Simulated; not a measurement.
# FH5W: reaction (reductive elimination), part 4 of 4

How high is the barrier for the reaction (reductive elimination)? Relax the two ends, then run a nudged elastic band between them. Meant to form: F2–H3; to break: W1–F2, W1–H3. The start is a guess near the saddle point, from which both ends are pulled out.

RKS PBE0/def2-SVP.

### 6 The band

crystal.atoms is end A as relaxed above, and neb.final_atoms is end B, turned to lie on A. With 9 inner images the band has 11 in all. The start path is listed, through a guess of the saddle.

Input file input.yaml:

```yaml
crystal:
  periodic: [false, false, false]
  atoms:
    - { symbol: W, position_ang: [-0.018537, 0.183923, 0.38634] }
    - { symbol: F, position_ang: [0.691336, 0.361009, 2.099666] }
    - { symbol: H, position_ang: [1.316128, -0.736404, 0.0961] }
    - { symbol: H, position_ang: [-0.161864, 1.666727, -0.425447] }
    - { symbol: H, position_ang: [-1.534111, -0.577853, 0.378518] }
    - { symbol: H, position_ang: [-0.146082, -1.216148, -0.523244] }
    - { symbol: H, position_ang: [0.792729, 0.318745, -1.072433] }
basis:
  gaussian: { orbitals: def2-SVP }
hamiltonian:
  xc: pbe0
neb:
  order_check: false
  images: 9
  f_tol: 0.05
  max_iterations: 60
  final_atoms:
    - { symbol: W, position_ang: [-0.31422083, 0.16977971, -0.32155646] }
    - { symbol: F, position_ang: [0.72327606, -0.41285399, 1.6870339] }
    - { symbol: H, position_ang: [1.51269174, 0.07148497, 1.59692185] }
    - { symbol: H, position_ang: [0.49905183, 1.6434842, 0.00655371] }
    - { symbol: H, position_ang: [-1.69572481, -0.18435786, 0.613122] }
    - { symbol: H, position_ang: [0.72076553, -1.13063972, -0.65687813] }
    - { symbol: H, position_ang: [-0.50624053, -0.15689831, -1.98569686] }
  initial_path:
    images:
      - { positions_ang: [[-0.018537, 0.183923, 0.38634], [0.691336, 0.361009, 2.099666], [1.316128, -0.736404, 0.0961], [-0.161864, 1.666727, -0.425447], [-1.534111, -0.577853, 0.378518], [-0.146082, -1.216148, -0.523244], [0.792729, 0.318745, -1.072433]] }
      - { positions_ang: [[-0.01367154, 0.14850294, 0.30799505], [0.72450446, 0.2690682, 2.05103353], [1.39275492, -0.59369505, 0.25666384], [-0.13411668, 1.67798699, -0.31933761], [-1.56977687, -0.46575347, 0.28690667], [-0.10992399, -1.3147947, -0.44176909], [0.6498287, 0.2786841, -1.2019924]] }
      - { positions_ang: [[-0.00880607, 0.11308289, 0.22965011], [0.75767292, 0.1771274, 2.00240106], [1.46938184, -0.45098611, 0.41722768], [-0.10636937, 1.68924697, -0.21322821], [-1.60544274, -0.35365394, 0.19529535], [-0.07376597, -1.4134414, -0.36029417], [0.5069284, 0.23862319, -1.3315518]] }
      - { positions_ang: [[-0.00394061, 0.07766283, 0.15130516], [0.79084138, 0.08518659, 1.95376859], [1.54600876, -0.30827716, 0.57779151], [-0.07862205, 1.70050696, -0.10711882], [-1.64110861, -0.24155441, 0.10368402], [-0.03760796, -1.5120881, -0.27881926], [0.3640281, 0.19856229, -1.4611112]] }
      - { positions_ang: [[0.00092486, 0.04224277, 0.07296022], [0.82400983, -0.00675421, 1.90513611], [1.62263567, -0.16556822, 0.73835535], [-0.05087474, 1.71176694, -0.00100942], [-1.67677448, -0.12945487, 0.01207269], [-0.00144995, -1.6107348, -0.19734435], [0.2211278, 0.15850139, -1.59067061]] }
      - { positions_ang: [[0.00579032, 0.00682271, -0.00538473], [0.85717829, -0.09869501, 1.85650364], [1.69926259, -0.02285927, 0.89891919], [-0.02312742, 1.72302693, 0.10509997], [-1.71244034, -0.01735534, -0.07953863], [0.03470807, -1.7093815, -0.11586943], [0.07822749, 0.11844049, -1.72023001]] }
      - { positions_ang: [[-0.05821191, 0.03941411, -0.06861908], [0.83039785, -0.16152681, 1.82260969], [1.66194842, -0.00399042, 1.03851972], [0.08130843, 1.70711838, 0.08539072], [-1.70909724, -0.05075585, 0.05899349], [0.17191956, -1.59363314, -0.22407117], [-0.03866611, 0.06337273, -1.77332338]] }
      - { positions_ang: [[-0.12221414, 0.07200551, -0.13185342], [0.8036174, -0.2243586, 1.78871575], [1.62463425, 0.01487842, 1.17812025], [0.18574428, 1.69120983, 0.06568147], [-1.70575413, -0.08415635, 0.19752562], [0.30913105, -1.47788478, -0.33227291], [-0.15555972, 0.00830497, -1.82641675]] }
      - { positions_ang: [[-0.18621637, 0.10459691, -0.19508777], [0.77683695, -0.2871904, 1.7548218], [1.58732008, 0.03374727, 1.31772078], [0.29018013, 1.67530129, 0.04597221], [-1.70241102, -0.11755685, 0.33605774], [0.44634255, -1.36213643, -0.44047465], [-0.27245332, -0.04676279, -1.87951012]] }
      - { positions_ang: [[-0.2502186, 0.13718831, -0.25832212], [0.75005651, -0.3500222, 1.72092785], [1.55000591, 0.05261612, 1.45732132], [0.39461598, 1.65939274, 0.02626296], [-1.69906791, -0.15095736, 0.47458987], [0.58355404, -1.24638807, -0.54867639], [-0.38934693, -0.10183055, -1.93260349]] }
      - { positions_ang: [[-0.31422083, 0.16977971, -0.32155646], [0.72327606, -0.41285399, 1.6870339], [1.51269174, 0.07148497, 1.59692185], [0.49905183, 1.6434842, 0.00655371], [-1.69572481, -0.18435786, 0.613122], [0.72076553, -1.13063972, -0.65687813], [-0.50624053, -0.15689831, -1.98569686]] }
```

Command:

```
dft run input.yaml --threads 1 --pin off --max-ram 2048MiB --backend cpu --events-out ev --progress --plain --runs-dir out
```

The log of the run:

```text
Warning: RAYON_NUM_THREADS=1 ignored (pool sized by the plan → 1); use --threads N
Engine: dft, aarch64-unknown-linux-gnu
Functional definition: PBE0
  parameter a = 0.25
  parameter kappa = 0.804
  parameter beta = 0.06672455060314922
  exchange = (1 - a)*pbe_x(kappa = kappa, mu = beta*pi^2/3) + a*exact_x
  correlation = pbe_c(beta = beta)
772 factors; integrals over basis functions are off by at most 4.3e-4 eV
mean field evaluation 1: about -4615.8117 eV, gradient 2.9e1 eV
mean field evaluation 2: about -4612.4683 eV, gradient 5.4e1 eV
mean field evaluation 4: about -4617.3897 eV, gradient 1.8e0 eV
mean field evaluation 8: about -4617.3979 eV, gradient 7.6e-2 eV
mean field -4617.39790996 eV, -169.6862434062 hartree, gradient 7.0e-5 eV, S^2 0.000000; 0 other end points of the search recorded, 0 dependent functions left out
[... 5 lines left out ...]
mean field -4614.12888111 eV, -169.5661088118 hartree, gradient 3.8e-5 eV, S^2 0.000000; 2 other end points of the search recorded, 0 dependent functions left out
[... 2 lines left out ...]
NEB end point (image 0): max|allowed force component| = 2.520e-2 eV/Å (the criterion of neb.relax_end_points is 1.000e-2)
NEB end point (image 10): max|allowed force component| = 2.177e-2 eV/Å (the criterion of neb.relax_end_points is 1.000e-2)
[... 1 line left out ...]
mean field -4616.95530387 eV, -169.6699779325 hartree, gradient 2.9e-5 eV, S^2 0.000000; 0 other end points of the search recorded, 0 dependent functions left out
[... 4 lines left out ...]
mean field -4615.68216178 eV, -169.6231908238 hartree, gradient 9.6e-6 eV, S^2 0.000000; 0 other end points of the search recorded, 0 dependent functions left out
[... 3 lines left out ...]
mean field -4613.76731599 eV, -169.5528215389 hartree, gradient 4.3e-5 eV, S^2 0.000000; 0 other end points of the search recorded, 0 dependent functions left out
[... 4 lines left out ...]
mean field -4611.58160270 eV, -169.4724980570 hartree, gradient 1.8e-5 eV, S^2 0.000000; 0 other end points of the search recorded, 0 dependent functions left out
[... 4 lines left out ...]
mean field -4609.97556308 eV, -169.4134771894 hartree, gradient 2.7e-5 eV, S^2 0.000000; 6 other end points of the search recorded, 0 dependent functions left out
[... 5 lines left out ...]
mean field -4610.65303899 eV, -169.4383739700 hartree, gradient 6.6e-6 eV, S^2 0.000000; 4 other end points of the search recorded, 0 dependent functions left out
[... 4 lines left out ...]
mean field -4612.15011191 eV, -169.4933903852 hartree, gradient 7.9e-6 eV, S^2 0.000000; 4 other end points of the search recorded, 0 dependent functions left out
[... 4 lines left out ...]
[...]
NEB iter   1: max|band force component| = 6.468e0 eV/Å  barrier→ = 7.4223 eV  barrier← = 4.1533 eV  Δτ_max = 0.2000 Å  (734 SCF iters)
NEB iter   2: max|band force component| = 3.603e0 eV/Å  barrier→ = 5.6678 eV  barrier← = 2.3988 eV  Δτ_max = 0.2000 Å  (423 SCF iters)
[... from here on, the SCF cycles and remarks between the steps are left out, and one step in 2 is shown ...]
NEB iter   4: max|band force component| = 1.841e0 eV/Å  barrier→ = 3.9682 eV  barrier← = 0.6991 eV  Δτ_max = 0.1022 Å  (342 SCF iters)
NEB iter   6: max|band force component| = 3.380e0 eV/Å  barrier→ = 3.7598 eV  barrier← = 0.4907 eV  Δτ_max = 0.0985 Å  (348 SCF iters)
NEB iter   8: max|band force component| = 6.326e0 eV/Å  barrier→ = 3.8987 eV  barrier← = 0.6297 eV  Δτ_max = 0.1014 Å  (357 SCF iters)
NEB iter  10: max|band force component| = 1.383e0 eV/Å  barrier→ = 3.3935 eV  barrier← = 0.1244 eV  Δτ_max = 0.2000 Å  (346 SCF iters)
NEB iter  12: max|band force component| = 9.915e-1 eV/Å  barrier→ = 3.3435 eV  barrier← = 0.0745 eV  Δτ_max = 0.1008 Å  (352 SCF iters)
NEB iter  14: max|band force component| = 1.637e0 eV/Å  barrier→ = 3.3239 eV  barrier← = 0.0549 eV  Δτ_max = 0.0505 Å  (332 SCF iters)
NEB iter  16: max|band force component| = 1.557e0 eV/Å  barrier→ = 3.3202 eV  barrier← = 0.0511 eV  Δτ_max = 0.1009 Å  (326 SCF iters)
NEB iter  18: max|band force component| = 1.136e0 eV/Å  barrier→ = 3.3120 eV  barrier← = 0.0430 eV  Δτ_max = 0.1062 Å  (345 SCF iters)
NEB iter  20: max|band force component| = 7.742e-1 eV/Å  barrier→ = 3.3114 eV  barrier← = 0.0423 eV  Δτ_max = 0.0431 Å  (317 SCF iters)
NEB iter  22: max|band force component| = 5.613e-1 eV/Å  barrier→ = 3.3102 eV  barrier← = 0.0412 eV  Δτ_max = 0.0866 Å  (316 SCF iters)
NEB iter  24: max|band force component| = 9.933e-1 eV/Å  barrier→ = 3.3270 eV  barrier← = 0.0580 eV  Δτ_max = 0.0859 Å  (325 SCF iters)
NEB iter  26: max|band force component| = 1.093e0 eV/Å  barrier→ = 3.3080 eV  barrier← = 0.0390 eV  Δτ_max = 0.1714 Å  (306 SCF iters)
NEB iter  28: max|band force component| = 6.309e-1 eV/Å  barrier→ = 3.3050 eV  barrier← = 0.0360 eV  Δτ_max = 0.1638 Å  (308 SCF iters)
NEB iter  30: max|band force component| = 2.743e-1 eV/Å  barrier→ = 3.3110 eV  barrier← = 0.0420 eV  CI = image 6  Δτ_max = 0.1782 Å  (316 SCF iters)
NEB iter  32: max|band force component| = 4.410e-1 eV/Å  barrier→ = 3.3106 eV  barrier← = 0.0415 eV  CI = image 8  Δτ_max = 0.0880 Å  (323 SCF iters)
NEB iter  34: max|band force component| = 1.035e0 eV/Å  barrier→ = 3.3075 eV  barrier← = 0.0384 eV  CI = image 8  Δτ_max = 0.0868 Å  (309 SCF iters)
NEB iter  36: max|band force component| = 2.091e0 eV/Å  barrier→ = 3.3062 eV  barrier← = 0.0372 eV  CI = image 8  Δτ_max = 0.0869 Å  (312 SCF iters)
NEB iter  38: max|band force component| = 1.031e0 eV/Å  barrier→ = 3.3054 eV  barrier← = 0.0363 eV  CI = image 8  Δτ_max = 0.2000 Å  (327 SCF iters)
NEB iter  40: max|band force component| = 9.244e-1 eV/Å  barrier→ = 3.3050 eV  barrier← = 0.0359 eV  CI = image 8  Δτ_max = 0.1016 Å  (317 SCF iters)
NEB iter  42: max|band force component| = 1.142e0 eV/Å  barrier→ = 3.3055 eV  barrier← = 0.0365 eV  CI = image 8  Δτ_max = 0.1017 Å  (311 SCF iters)
NEB iter  44: max|band force component| = 9.631e-1 eV/Å  barrier→ = 3.3075 eV  barrier← = 0.0384 eV  CI = image 8  Δτ_max = 0.1978 Å  (325 SCF iters)
NEB iter  46: max|band force component| = 9.898e-1 eV/Å  barrier→ = 3.3170 eV  barrier← = 0.0480 eV  CI = image 8  Δτ_max = 0.0761 Å  (311 SCF iters)
NEB iter  48: max|band force component| = 2.105e-1 eV/Å  barrier→ = 3.3307 eV  barrier← = 0.0617 eV  CI = image 8  Δτ_max = 0.1499 Å  (307 SCF iters)
NEB iter  50: max|band force component| = 4.571e-1 eV/Å  barrier→ = 3.3244 eV  barrier← = 0.0554 eV  CI = image 8  Δτ_max = 0.0752 Å  (304 SCF iters)
NEB iter  52: max|band force component| = 1.025e0 eV/Å  barrier→ = 3.3189 eV  barrier← = 0.0499 eV  CI = image 8  Δτ_max = 0.0750 Å  (317 SCF iters)
NEB iter  54: max|band force component| = 1.087e0 eV/Å  barrier→ = 3.3374 eV  barrier← = 0.0684 eV  CI = image 7  Δτ_max = 0.1501 Å  (308 SCF iters)
NEB iter  56: max|band force component| = 2.801e0 eV/Å  barrier→ = 3.4750 eV  barrier← = 0.2060 eV  CI = image 7  Δτ_max = 0.1502 Å  (307 SCF iters)
NEB iter  58: max|band force component| = 9.469e-1 eV/Å  barrier→ = 3.4252 eV  barrier← = 0.1562 eV  CI = image 7  Δτ_max = 0.1875 Å  (307 SCF iters)
NEB iter  60: max|band force component| = 8.660e-1 eV/Å  barrier→ = 3.3935 eV  barrier← = 0.1245 eV  CI = image 7  Δτ_max = 0.1021 Å  (293 SCF iters)
[...]
this run last wrote the band of iteration 60 to <dir>
Error: NEB band did not converge after 60 iterations: max|band force component| = 8.66e-1 eV/Å (threshold 5.0e-2); raise `neb.max_iterations` in a new run, which can start from the last band evaluated (`neb.initial_path`, with `crystal.atoms` and `neb.final_atoms` set to its first and last images), add images, or start from endpoints closer to local minima. Where this run's directory can be resumed (`checkpoint.write`), a resume goes on for up to `neb.max_iterations` more; to start a new run from the last band, take its images' positions from the `neb_iteration` event of iteration 60 (`data.images[].positions_ang`), in the event stream of the run that computed that iteration (not this run's, if it was resumed behind it). With `checkpoint.write`, `steps/00-neb/state/checkpoint.json` in the run directory holds the last saved band, under `neb.evaluated.images[].positions_ang` (a band under a hybrid functional on support functions is neither saved nor resumed: `neb.initial_path` says where its path is): check the last entry of `neb.iterations` there, which is earlier than 60 if that iteration was not saved or its write failed. If the band's step has no `state` directory and holds `state.next`, a write was cut short, and the file is under `state.next` instead (behind a loss of power it can be under `state.prev`)
this run wrote the band of iteration 60 to <dir> as well, whether or not its events were kept: a new run's `neb.initial_path` can list its `images[].positions_ang`
a run's events are kept only if it was started with --events-out <file>, and are in that file
```

Wall time 24 min (1 thread of Arm Neoverse V1, shared host); peak memory 0.12 GiB.

### 7 What the band shows

The run ended unconverged after 60 band iterations. The table shows its last band, which is no minimum-energy path. Images 0 and 10 are the ends. Energies count from image 0; the path length is the program's own measure over all atoms.

| image | path (Å) | energy (eV) | F2–H3 (Å) | W1–F2 (Å) | W1–H3 (Å) | band force (eV/Å) |
| --- | --- | --- | --- | --- | --- | --- |
| 0 | 0.000 | 0.0000 | 2.37 | 1.86 | 1.65 | - |
| 1 | 1.554 | 0.9637 | 2.24 | 1.91 | 1.66 | 0.003 |
| 2 | 3.108 | 0.0000 | 2.96 | 1.86 | 1.70 | 0.010 |
| 3 | 4.662 | 1.0911 | 2.94 | 1.84 | 1.70 | 0.021 |
| 4 | 6.217 | -0.4288 | 2.93 | 1.82 | 1.67 | 0.002 |
| 5 | 7.771 | 1.6595 | 2.14 | 1.89 | 1.67 | 0.008 |
| 6 | 9.325 | 1.7540 | 1.85 | 1.90 | 1.73 | 0.105 |
| 7* | 10.879 | 3.3935 | 0.93 | 2.42 | 2.90 | 0.139 |
| 8 | 12.157 | 3.3554 | 0.92 | 2.41 | 2.56 | 0.866 |
| 9 | 13.437 | 3.3095 | 0.95 | 2.34 | 2.36 | 0.068 |
| 10 | 14.719 | 3.2690 | 0.93 | 2.33 | 2.65 | - |

The star marks the climbing image.

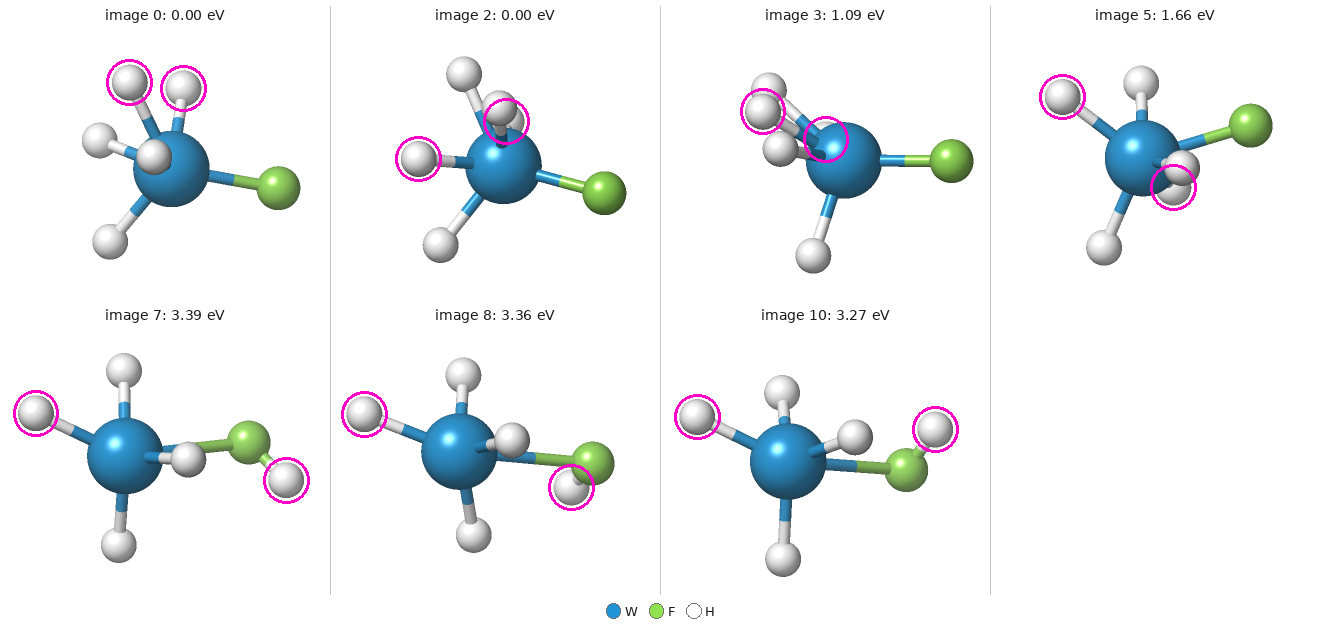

Snapshots along the band, viewed from a chosen angle. Ringed: H3, H7. Sticks join atoms closer than a bonding distance in each image.

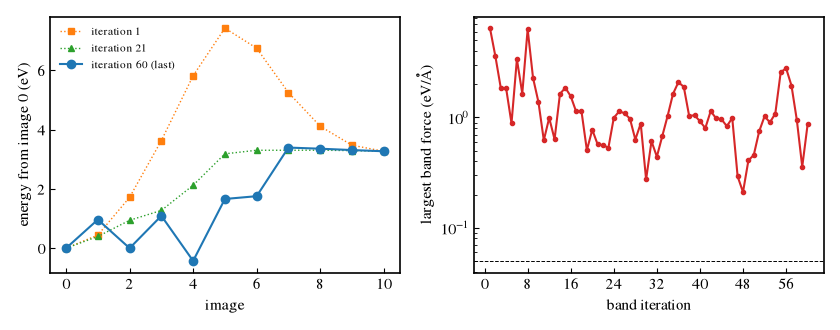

Left: energy of each image for early iterations and the last one (lines only join the points; early values far above the last band run off the scale). Right: the largest band force by iteration, with the threshold dashed.

The top of the band by iteration:

| iteration | highest image above image 0 (eV) | largest band force (eV/Å) |
| --- | --- | --- |
| 1 | 7.4223 | 6.468 |
| 6 | 3.7598 | 3.380 |
| 11 | 3.3672 | 0.622 |
| 16 | 3.3201 | 1.557 |
| 21 | 3.3050 | 0.570 |
| 26 | 3.3080 | 1.093 |
| 31 | 3.3121 | 0.609 |
| 36 | 3.3062 | 2.091 |
| 41 | 3.3051 | 0.802 |
| 46 | 3.3170 | 0.990 |
| 51 | 3.3201 | 0.748 |
| 56 | 3.4750 | 2.801 |
| 60 | 3.3935 | 0.866 |

The band as a trajectory file:

```xyz
7
image=0 dE=0.0000
W    -0.019    0.184    0.386
F     0.691    0.361    2.100
H     1.316   -0.736    0.096
H    -0.162    1.667   -0.425
H    -1.534   -0.578    0.379
H    -0.146   -1.216   -0.523
H     0.793    0.319   -1.072
7
image=1 dE=0.9637
W    -0.030   -0.029    0.235
F     0.544    0.660    1.919
H     1.206   -1.060    0.641
H     0.288    1.563   -0.117
H    -1.637   -0.484    0.605
H     0.553   -1.090   -0.951
H     0.014    0.441   -1.393
7
image=2 dE=0.0000
W     0.070   -0.075    0.466
F     0.514    1.053    1.879
H     0.869   -1.569    0.549
H     0.721    1.103   -0.482
H    -1.597   -0.369    0.354
H     1.029   -0.482   -0.845
H    -0.666    0.339   -0.981
7
image=3 dE=1.0911
W     0.236    0.007    0.547
F     1.140    0.898    1.882
H     0.534   -1.669    0.586
H    -0.295    1.024   -0.808
H    -1.407    0.212    0.912
H     0.602   -0.801   -0.976
H     0.131    0.329   -1.203
7
image=4 dE=-0.4288
W     0.294    0.099    0.273
F     1.582    0.750    1.388
H    -0.340   -1.367    0.769
H    -0.677    1.370   -0.261
H    -1.315   -0.018    0.759
H     0.897   -1.197   -0.607
H     0.499    0.364   -1.381
7
image=5 dE=1.6595
W    -0.036    0.165    0.018
F     1.390    0.494    1.217
H    -0.038   -1.097    1.119
H     0.016    1.892    0.172
H    -1.603   -0.361    0.427
H     1.111   -1.000   -0.350
H     0.099   -0.094   -1.663
7
image=6 dE=1.7540
W     0.113    0.169    0.122
F     1.584   -0.217    1.269
H    -0.197   -0.214    1.775
H     0.008    1.854   -0.036
H    -1.365   -0.666    0.196
H     1.145   -0.754   -0.812
H    -0.350   -0.172   -1.575
7
image=7 dE=3.3935
W    -0.260    0.137   -0.405
F     1.137   -0.458    1.480
H     0.910    0.020    2.243
H     0.115    1.736    0.085
H    -1.501   -0.574    0.535
H     1.020   -0.860   -0.914
H    -0.481   -0.001   -2.086
7
image=8 dE=3.3554
W    -0.173    0.258   -0.421
F     0.918    0.077    1.722
H     0.465   -0.707    1.866
H     0.311    1.879   -0.229
H    -1.135   -0.484    0.786
H     1.046   -0.868   -0.731
H    -0.493   -0.156   -2.053
7
image=9 dE=3.3095
W    -0.307    0.282   -0.275
F     0.918    0.004    1.702
H     1.170   -0.775    1.223
H     0.175    1.906   -0.115
H    -1.670   -0.186    0.631
H     0.928   -0.923   -0.354
H    -0.276   -0.307   -1.873
7
image=10 dE=3.2690
W    -0.314    0.170   -0.322
F     0.723   -0.413    1.687
H     1.513    0.071    1.597
H     0.499    1.643    0.007
H    -1.696   -0.184    0.613
H     0.721   -1.131   -0.657
H    -0.506   -0.157   -1.986
```

### 8 Summary of results

What follows sums up all 4 parts.

| quantity | value |
| --- | --- |
| end A | 4 moves, 0.097 eV lower |
| end B | 9 moves, 0.263 eV lower |
| band | not converged after 60 iterations |
| highest image of the last band | 3.39 eV above image 0 (no barrier of the system) |

In words: The band did not converge, so no barrier can be quoted. Its largest force still stood at 0.87 eV/Å, against a threshold of 0.05. By distance, end A alone has W1–H3 and end B alone has F2–H3.
